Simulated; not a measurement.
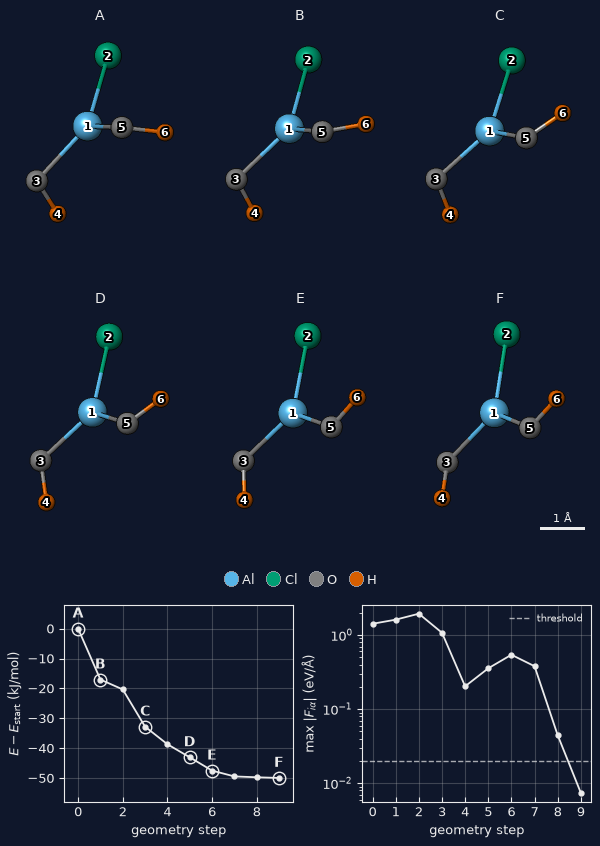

Frames of a relaxation of AlH₂O₂Cl, marked on the history of the run. The picture is a ball-and-stick view, seen from a free direction.

The run prepares the start of a later molecular dynamics calculation, from a guessed geometry.

Method: RKS PBE/6-31G* in the program. (no spin polarisation; force threshold 0.02 eV/Å; at most 40 steps)

Describe the path.

Answer. H4 moves most after the best rigid fit: 0.65 Å. Largest moves by element: H 0.65 Å, O 0.54 Å, Al 0.26 Å, Cl 0.25 Å. Some distances before and after: Al1–Cl2 2.230 → 2.109 Å, Al1–O3 1.780 → 1.714 Å, Al1–O5 1.780 → 1.718 Å, O3–H4 1.010 → 0.975 Å. Bond angles that change, for instance: Al1–O5–H6 109.5° → 118.2°, Al1–O3–H4 109.5° → 116.6°, Cl2–Al1–O3 120.0° → 117.9°. Among other motions, groups turn about Al1–O3 by about 90°, Al1–O5 by about 65°. Over 9 geometry steps the energy falls by 49.9 kJ/mol. Largest force component: 1.4 eV/Å at the start, 0.0074 eV/Å at the end. Cost: 26 s on 1 thread of Arm Neoverse V1, with other jobs on the host, peak memory 0.13 GiB. From step 0 to 1: H6 moves most (0.19 Å), energy −17.0 kJ/mol. From step 1 to 3: H6 moves most (0.26 Å), energy −15.8 kJ/mol. From step 3 to 5: H4 moves most (0.31 Å), energy −10.2 kJ/mol. From step 5 to 6: H4 moves most (0.20 Å), energy −4.45 kJ/mol. From step 6 to 9: H4 moves most (0.11 Å), energy −2.45 kJ/mol.

```tsv
step	E − E(0), kJ/mol	largest force component, eV/Å
0	0.00	1.4184
1	-17.04	1.6121
2	-20.34	1.9394
3	-32.79	1.0730
4	-38.67	0.2031
5	-43.04	0.3555
6	-47.50	0.5415
7	-49.44	0.3793
8	-49.72	0.0444
9	-49.95	0.0074
```
